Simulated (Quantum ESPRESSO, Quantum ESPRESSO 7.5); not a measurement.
## 1T-HfTe2, 2 layers, AA stacking: a series in the field along the normal

Wanted: a table for 1T-HfTe2, 2 layers, AA stacking against the field along the normal, and what can be fitted to it.

Calculated with Quantum ESPRESSO 7.5; plane-wave DFT, PBE, GBRV ultrasoft pseudopotentials (geometry by pw.x at PBE-D3(BJ), GBRV ultrasoft).

## Step 1: The starting structure

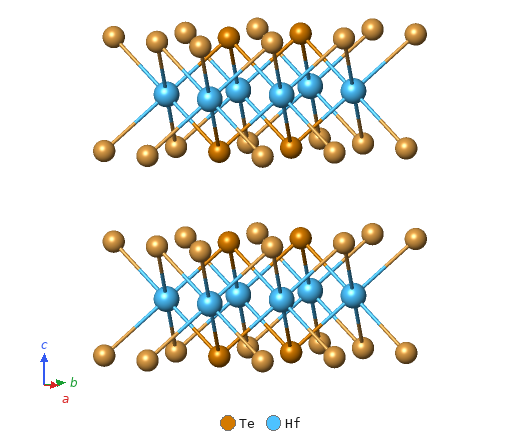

The cell as given, from the side, with the c axis up (tellurium orange, hafnium blue). 1×2×1 cells are drawn. Some periodic images of atoms are drawn too.

The cell holds 6 atoms: 4 Te and 2 Hf. Its edges and angles: a = 3.970 Å, b = 3.970 Å, c = 27.786 Å, α = 90.0°, β = 90.0°, γ = 120.0°. It derives from HfTe2. Vacuum lies along c.

Set-up: Cell and atoms are relaxed without a field with a D3(BJ) correction and then held. Sawtooth field with dipole correction, 17 Å of vacuum in the starting cell, Fermi-Dirac smearing of 0.002 Ry; bands along a path at each field.

Members -0.05, 0.1, -0.1, 0.2, -0.2, 0.3 and -0.3 took the same steps and show in the table alone.

## Step 2: Relaxing cell and ions of the reference

What the set-up leaves free in this member is relaxed.

Input file ref.relax.in:

```
&control
  prefix = 'ref.relax'
  outdir = './out'
  pseudo_dir = './pseudo'
  nstep = 80
  forc_conv_thr = 0.0004
  calculation = 'vc-relax'
  etot_conv_thr = 1e-06
/
&system
  ibrav = 0
  nat = 6
  ntyp = 2
  ecutwfc = 50
  ecutrho = 250
  vdw_corr = 'grimme-d3'
  dftd3_version = 4
  occupations = 'smearing'
  smearing = 'fd'
  degauss = 0.004
/
&electrons
  conv_thr = 1e-09
  mixing_beta = 0.4
  electron_maxstep = 120
  mixing_mode = 'plain'
/
&ions
/
&cell
  cell_dofree = '2Dxy'
  press_conv_thr = 0.3
/
ATOMIC_SPECIES
  Te  127.6000  te_pbe_v1.uspp.F.UPF
  Hf  178.4900  hf_pbe_v1.uspp.F.UPF
CELL_PARAMETERS angstrom
  3.97000000000000 0.00000000000000 0.00000000000000
  -1.98500000000000 3.43812085302422 0.00000000000000
  0.00000000000000 0.00000000000000 27.78629465988941
ATOMIC_POSITIONS crystal
  Te  0.666666666700 0.333333333300 0.305906206784
  Hf  0.000000000000 0.000000000000 0.374161930989
  Te  0.333333333300 0.666666666700 0.442417655194
  Te  0.666666666700 0.333333333300 0.557582344806
  Hf  0.000000000000 0.000000000000 0.625838069011
  Te  0.333333333300 0.666666666700 0.694093793216
K_POINTS automatic
  12 12 1 0 0 0
```

Launch:

```console
OMP_NUM_THREADS=1 mpirun -n 4 pw.x -nk 4 -in ref.relax.in > ref.relax.out
```

What it wrote:

```text
Program PWSCF v.7.5 starts
[citation notice left out]

     Parallel version (MPI & OpenMP), running on       4 processor cores
     Number of MPI processes:                 4
     Threads/MPI process:                     1

     MPI processes distributed on     1 nodes
[...]
Current dimensions of program PWSCF are:
     Max number of different atomic species (ntypx) = 10
     Max number of k-points (npk) =  40000
     Max angular momentum in pseudopotentials (lmaxx) =  4
     Message from routine setup:
     using ibrav=0 with symmetry is DISCOURAGED, use correct ibrav instead

     K-points division:     npool     =       4
     Subspace diagonalization in iterative solution of the eigenvalue problem:
     a serial algorithm will be used

     G-vector sticks info
     --------------------
     sticks:   dense  smooth     PW     G-vecs:    dense   smooth      PW
     Sum         955     769    223               170731   122109   19081

     Using Slab Decomposition

     bravais-lattice index     =            0
     lattice parameter (alat)  =       7.5022  a.u.
     unit-cell volume          =    2559.4042 (a.u.)^3
     number of atoms/cell      =            6
     number of atomic types    =            2
     number of electrons       =        48.00
     number of Kohn-Sham states=           29
     kinetic-energy cutoff     =      50.0000  Ry
     charge density cutoff     =     250.0000  Ry
     scf convergence threshold =      1.0E-09
     mixing beta               =       0.4000
     number of iterations used =            8  plain     mixing
     energy convergence thresh.=      1.0E-06
     force convergence thresh. =      4.0E-04
     press convergence thresh. =      3.0E-01
     Exchange-correlation= SLA  PW   PBE  PBE
                           (   1   4   3   4   0   0   0)
     nstep                     =           80

     celldm(1)=   7.502213  celldm(2)=   0.000000  celldm(3)=   0.000000
     celldm(4)=   0.000000  celldm(5)=   0.000000  celldm(6)=   0.000000

     crystal axes: (cart. coord. in units of alat)
               a(1) = (   1.000000   0.000000   0.000000 )
               a(2) = (  -0.500000   0.866025   0.000000 )
               a(3) = (   0.000000   0.000000   6.999067 )

     reciprocal axes: (cart. coord. in units 2 pi/alat)
               b(1) = (  1.000000  0.577350 -0.000000 )
               b(2) = (  0.000000  1.154701  0.000000 )
               b(3) = (  0.000000 -0.000000  0.142876 )

     PseudoPot. # 1 for Te read from file:
     ./pseudo/te_pbe_v1.uspp.F.UPF
     Pseudo is Ultrasoft + core correction, Zval =  6.0
     Generated by new atomic code, or converted to UPF format
     Using radial grid of  891 points,  5 beta functions with:
                l(1) =   0
                l(2) =   0
                l(3) =   1
                l(4) =   1
                l(5) =   2
     Q(r) pseudized with  6 coefficients,  rinner =    1.800   1.800   1.800
                                                       1.800   1.800

     PseudoPot. # 2 for Hf read from file:
     ./pseudo/hf_pbe_v1.uspp.F.UPF
     Pseudo is Ultrasoft + core correction, Zval = 12.0
     Generated by new atomic code, or converted to UPF format
     Using radial grid of  921 points,  8 beta functions with:
                l(1) =   0
                l(2) =   0
                l(3) =   0
                l(4) =   1
                l(5) =   1
                l(6) =   2
                l(7) =   2
                l(8) =   3
     Q(r) pseudized with  6 coefficients,  rinner =    1.200   1.200   1.200
                                                       1.200   1.200   1.200
                                                       1.200

     atomic species   valence    mass     pseudopotential
     Te                6.00   127.60000     Te( 1.00)
     Hf               12.00   178.49000     Hf( 1.00)

     12 Sym. Ops., with inversion, found

   Cartesian axes

     site n.     atom                  positions (alat units)
         1        Te     tau(   1) = (   0.5000000   0.2886751   2.1410579  )
         2        Hf     tau(   2) = (   0.0000000   0.0000000   2.6187843  )
         3        Te     tau(   3) = (  -0.0000000   0.5773503   3.0965107  )
         4        Te     tau(   4) = (   0.5000000   0.2886751   3.9025560  )
         5        Hf     tau(   5) = (   0.0000000   0.0000000   4.3802824  )
         6        Te     tau(   6) = (  -0.0000000   0.5773503   4.8580087  )

     --------------------------------------------
     DFT-D3 Dispersion Correction (3-body terms):
     --------------------------------------------
       Reference C6 values for interpolation:

         atom   Coordination number   C6
         Te         0.000           851.07
         Te         0.981           850.20
         Te         1.964           837.16
         Hf         0.000          2882.48
         Hf         1.925          1560.77
         Hf         3.884           841.95

       Values used:

         atom   Coordination number  R0_AB[au]  C6      C8
         Te         3.235            3.676    837.16  84978.06
         Hf         6.987            4.011    841.95 170130.07
         Te         3.444            3.676    837.16  84978.06
         Te         3.444            3.676    837.16  84978.06
         Hf         6.987            4.011    841.95 170130.07
         Te         3.235            3.676    837.16  84978.06

         Molecular C6 ( Ry / a.u.^6 ) =     30188.43

     number of k points=    19  Fermi-Dirac smearing, width (Ry)=  0.0040
                       cart. coord. in units 2pi/alat
        k(    1) = (   0.0000000   0.0000000   0.0000000), wk =   0.0138889
        k(    2) = (   0.0000000   0.0962250   0.0000000), wk =   0.0833333
        k(    3) = (   0.0000000   0.1924501   0.0000000), wk =   0.0833333
        k(    4) = (   0.0000000   0.2886751   0.0000000), wk =   0.0833333
        k(    5) = (   0.0000000   0.3849002   0.0000000), wk =   0.0833333
        k(    6) = (   0.0000000   0.4811252   0.0000000), wk =   0.0833333
        k(    7) = (   0.0000000  -0.5773503   0.0000000), wk =   0.0416667
        k(    8) = (   0.0833333   0.1443376   0.0000000), wk =   0.0833333
        k(    9) = (   0.0833333   0.2405626   0.0000000), wk =   0.1666667
        k(   10) = (   0.0833333   0.3367877   0.0000000), wk =   0.1666667
[...]
k(   19) = (   0.3333333   0.5773503   0.0000000), wk =   0.0277778

     Dense  grid:   170731 G-vectors     FFT dimensions: (  40,  40, 270)

[...]
new conv_thr            =       0.0000000006 Ry

     new unit-cell volume =   2489.13580 a.u.^3 (   368.85187 Ang^3 )
     density =      3.90487 g/cm^3

CELL_PARAMETERS (angstrom)
   3.915122551  -0.000000000   0.000000000
  -1.957561275   3.390595588   0.000000000
   0.000000000   0.000000000  27.786294660

ATOMIC_POSITIONS (crystal)
Te               0.6666666667        0.3333333333        0.3089725651
Hf              -0.0000000000       -0.0000000000        0.3743436624
Te               0.3333333333        0.6666666667        0.4395510872
Te               0.6666666667        0.3333333333        0.5604489128
Hf              -0.0000000000       -0.0000000000        0.6256563376
Te               0.3333333333        0.6666666667        0.6910274349

[...]
NEW-OLD atomic charge density approx. for the potential
     New effective cutoffs (rho, wfc):  256.64   51.41

     Check: negative core charge=   -0.000003

     negative rho (up, down):  2.311E-01 0.000E+00

     total cpu time spent up to now is      207.9 secs

     per-process dynamical memory:   188.1 Mb

[...]
!    total energy              =    -424.44489647 Ry
[...]
Total force =     0.015640     Total SCF correction =     0.000026
[...]
number of bfgs steps    =   3
[...]
new trust radius        =       0.0368879500 bohr
[...]
!    total energy              =    -424.44562029 Ry
[...]
Total force =     0.004723     Total SCF correction =     0.000020
[...]
number of bfgs steps    =   4
[...]
new trust radius        =       0.0038226936 bohr
[...]
!    total energy              =    -424.44564257 Ry
[...]
Total force =     0.004376     Total SCF correction =     0.000005
[...]
number of bfgs steps    =   5
[...]
new trust radius        =       0.0042049630 bohr
[...]
!    total energy              =    -424.44747116 Ry
[...]
Total force =     0.002488     Total SCF correction =     0.000008
[...]
number of bfgs steps    =  18
[...]
new trust radius        =       0.0191279093 bohr
[...]
Self-consistent Calculation

     iteration #  1     ecut=    50.00 Ry     beta= 0.40
     Davidson diagonalization with overlap
     ethr =  1.00E-06,  avg # of iterations =  6.2

     negative rho (up, down):  2.320E-01 0.000E+00

     total cpu time spent up to now is     1321.6 secs

     total energy              =    -424.44551017 Ry
     estimated scf accuracy    <       0.00387399 Ry

[...]
iteration # 13     ecut=    50.00 Ry     beta= 0.40
[...]
negative rho (up, down):  2.320E-01 0.000E+00

[...]
End of self-consistent calculation

          k = 0.0000 0.0000 0.0000 ( 15425 PWs)   bands (ev):

   -61.2335 -61.2335 -29.8393 -29.8393 -29.8393 -29.8393 -29.8393 -29.8392
   -10.7117 -10.4383  -9.7031  -9.3915  -3.5758  -2.7113  -0.5436  -0.3941
    -0.3941  -0.3504  -0.3504   0.7805   1.9488   1.9488   2.1010   2.1010
     2.4290   2.5940   2.5940   2.6127   2.6127

          k =-0.0000 0.0981 0.0000 ( 15377 PWs)   bands (ev):

   -61.2333 -61.2333 -29.8449 -29.8449 -29.8406 -29.8406 -29.8381 -29.8380
   -10.6369 -10.3631  -9.6666  -9.3657  -3.4850  -2.6340  -0.9768  -0.6362
    -0.3805  -0.3252  -0.0130   0.8308   1.1446   1.2657   1.5551   1.7043
     2.4377   2.6089   2.9461   2.9809   3.0132

          k =-0.0000 0.1963 0.0000 ( 15347 PWs)   bands (ev):

   -61.2329 -61.2329 -29.8602 -29.8602 -29.8442 -29.8442 -29.8348 -29.8348
   -10.4217 -10.1478  -9.5624  -9.2936  -3.2277  -2.4337  -1.4879  -1.0951
    -0.3628  -0.2773  -0.1643   0.0451   0.2045   0.9239   1.0540   1.2143
     2.2420   2.3776   3.2355   3.4399   3.5016

          k =-0.0000 0.2944 0.0000 ( 15329 PWs)   bands (ev):

   -61.2324 -61.2324 -29.8811 -29.8811 -29.8491 -29.8491 -29.8304 -29.8304
   -10.0967  -9.8265  -9.4054  -9.1903  -2.8817  -2.2842  -1.9521  -1.5420
    -1.2336  -0.9603  -0.4029  -0.2781   0.0752   0.6816   0.7076   0.8823
     1.9184   2.0404   3.5010   3.7346   3.8386

          k =-0.0000 0.3925 0.0000 ( 15276 PWs)   bands (ev):

   -61.2319 -61.2319 -29.9018 -29.9018 -29.8539 -29.8539 -29.8260 -29.8259
    -9.7258  -9.4724  -9.2186  -9.0742  -2.9106  -2.5978  -2.4284  -1.8718
    -1.7132  -1.1065  -0.5238  -0.3692  -0.3279   0.3427   0.5434   0.7444
     1.6325   1.7808   3.8429   3.9645   4.0514

          k =-0.0000 0.4906 0.0000 ( 15232 PWs)   bands (ev):

   -61.2315 -61.2315 -29.9169 -29.9169 -29.8575 -29.8575 -29.8227 -29.8227
    -9.4209  -9.2229  -9.0333  -8.9488  -3.4384  -3.2950  -2.4988  -2.0570
    -1.4396  -1.0307  -0.6475  -0.6251  -0.4794   0.0980   0.4852   0.7158
     1.4834   1.6323   4.1785   4.2123   4.2404

[...]
the Fermi energy is     1.5699 ev

!    total energy              =    -424.44753326 Ry
     estimated scf accuracy    <          3.0E-11 Ry
     smearing contrib. (-TS)   =      -0.00108153 Ry
     internal energy E=F+TS    =    -424.44645173 Ry

     The total energy is F=E-TS. E is the sum of the following terms:
     one-electron contribution =   -1730.20095614 Ry
     hartree contribution      =     868.81015177 Ry
     xc contribution           =    -209.30813975 Ry
     ewald contribution        =     646.41191639 Ry
     DFT-D3 Dispersion         =      -0.15942400 Ry

     convergence has been achieved in  13 iterations

     negative rho (up, down):  2.320E-01 0.000E+00

     Forces acting on atoms (cartesian axes, Ry/au):

     atom    1 type  1   force =     0.00000000    0.00000000   -0.00101189
     atom    2 type  2   force =     0.00000000    0.00000000   -0.00081850
     atom    3 type  1   force =     0.00000000    0.00000000    0.00231978
     atom    4 type  1   force =     0.00000000    0.00000000   -0.00231978
     atom    5 type  2   force =     0.00000000    0.00000000    0.00081850
     atom    6 type  1   force =     0.00000000    0.00000000    0.00101189

     Total force =     0.003762     Total SCF correction =     0.000023

     Computing stress (Cartesian axis) and pressure

     negative rho (up, down):  2.320E-01 0.000E+00
          total   stress  (Ry/bohr**3)                   (kbar)     P=        1.89
   0.00001486  -0.00000000  -0.00000000            2.19       -0.00       -0.00
  -0.00000000   0.00001486  -0.00000000           -0.00        2.19       -0.00
   0.00000000   0.00000000   0.00000878            0.00        0.00        1.29

     Energy error            =      6.2E-05 Ry
     Gradient error          =      2.3E-03 Ry/Bohr
     Cell gradient error     =      2.2E+00 kbar

     number of scf cycles    =  20
     number of bfgs steps    =  19

     enthalpy           old  =    -424.4474711648 Ry
     enthalpy           new  =    -424.4475332645 Ry

     CASE: enthalpy          _new < enthalpy          _old

     new trust radius        =       0.0210407003 bohr
     new conv_thr            =            5.8E-11 Ry

     new unit-cell volume =   2470.53859 a.u.^3 (   366.09605 Ang^3 )
     density =      3.93426 g/cm^3

CELL_PARAMETERS (angstrom)
   3.900469500   0.000000000   0.000000000
  -1.950234750   3.377905674   0.000000000
   0.000000000   0.000000000  27.786294660

ATOMIC_POSITIONS (crystal)
Te               0.6666666667        0.3333333333        0.3160641657
Hf               0.0000000000       -0.0000000000        0.3806908565
Te               0.3333333333        0.6666666667        0.4448398819
Te               0.6666666667        0.3333333333        0.5551601181
Hf              -0.0000000000        0.0000000000        0.6193091435
Te               0.3333333333        0.6666666667        0.6839358343

[...]
NEW-OLD
```

Elapsed: 29 min, on 4 MPI ranks of Arm Neoverse V2, shared host; peak memory 1.9 GiB.

Step by step (22 of 25):

```
step  energy less that of the first step (eV)  largest force (eV/Å)  volume (Å³)
   1                                   0.0000                1.1039       379.26
   2                                  -0.1211                0.8877       376.48
   3                                  -0.2217                0.6371       373.42
   4                                  -0.3045                0.2363       368.85
   6                                  -0.3147                0.0569       366.62
   7                                  -0.3151                0.0468       366.65
   8                                  -0.3157                0.0502       366.63
   9                                  -0.3167                0.0588       366.56
  10                                  -0.3181                0.0688       366.43
  11                                  -0.3202                0.0804       366.19
  12                                  -0.3232                0.0938       365.79
  14                                  -0.3314                0.1220       364.13
  15                                  -0.3339                0.1378       362.96
  16                                  -0.3352                0.1138       362.85
  17                                  -0.3371                0.0675       362.94
  18                                  -0.3387                0.0213       363.29
  19                                  -0.3396                0.0413       363.83
  20                                  -0.3404                0.0596       364.69
  22                                  -0.3423                0.0258       367.65
  23                                  -0.3424                0.0074       367.82
  24                                  -0.3424                0.0003       367.74
  25                                  -0.3448                0.0023       367.74
```

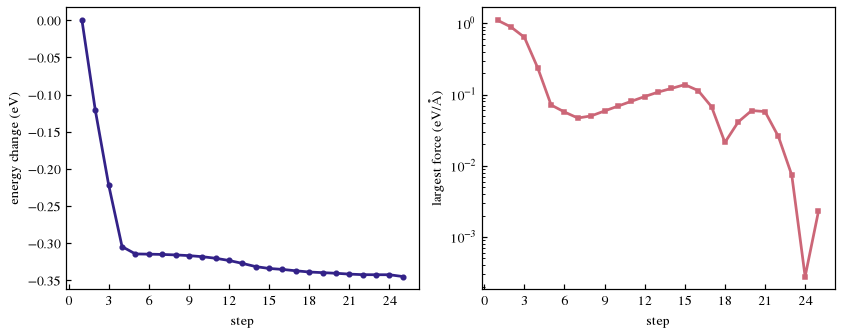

Energy and largest force along the relaxation.

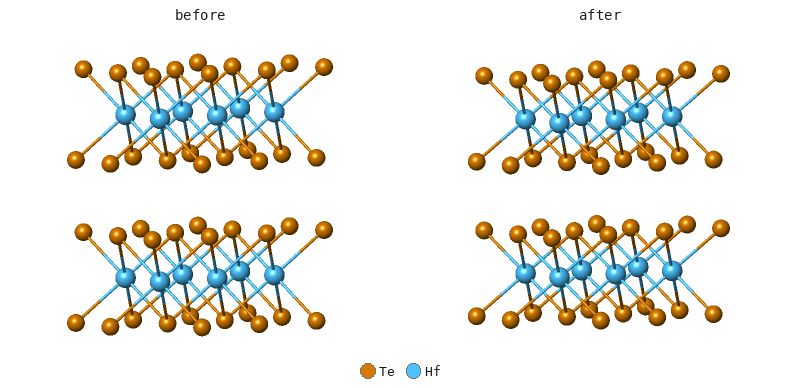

Before and after, at one scale.

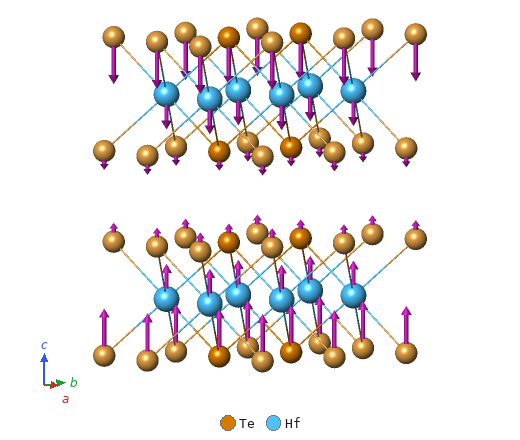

Displacements in the relaxation, exaggerated, measured against the changing cell; the longest in the cell stands for 0.29 Å. 1×2×1 cells are drawn. Some periodic images of atoms are drawn too.

```
cell as run  before  after  change
      a (Å)   3.970  3.909  -1.5 %
      b (Å)   3.970  3.909  -1.5 %
```

The atoms that moved most (Å, along periodic axes as changes of fractional coordinates times the final cell, across vacuum about the mean position):

```
atom     dx     dy      dz  length
 Te1  0.000  0.000   0.288   0.288
 Te6  0.000  0.000  -0.288   0.288
 Hf5  0.000  0.000  -0.186   0.186
 Hf2  0.000  0.000   0.186   0.186
 Te4  0.000  0.000  -0.074   0.074
 Te3  0.000  0.000   0.074   0.074
```

Final coordinates:

```xyz
6
Lattice="3.9092 0.0000 0.0000 -1.9546 3.3855 0.0000 0.0000 0.0000 27.7863" Properties=species:S:1:pos:R:3
Te    1.9546    1.1285    8.7883
Hf    0.0000    0.0000   10.5826
Te    0.0000    2.2570   12.3670
Te    1.9546    1.1285   15.4193
Hf    0.0000    0.0000   17.2037
Te    0.0000    2.2570   18.9980
```

 The last row is no step: it is a fresh SCF in the final cell with a new plane-wave basis, -2 meV from the row before.

Read from the output:

```
free energy             : -5774.9073 eV
energy at zero smearing : -5774.8999 eV
Fermi energy            : 1.513 eV
```

(Continued in part 2 of 4.)

[Logs are printed without paths, hosts, clocks, repeated set-up lines and the standing remarks that a program may print on its own settings, such as how far it seeks lower states.]

[Hosts, paths, dates, database ids (printed as entryN), source tags and the programs' standing remarks are cut or masked in the printed files.]

[Maps of the electrostatic potential energy from the unnamed code leave out the sawtooth potential of an applied field or a dipole correction, so their vacuum need not be flat; planar profiles and work functions include it.]
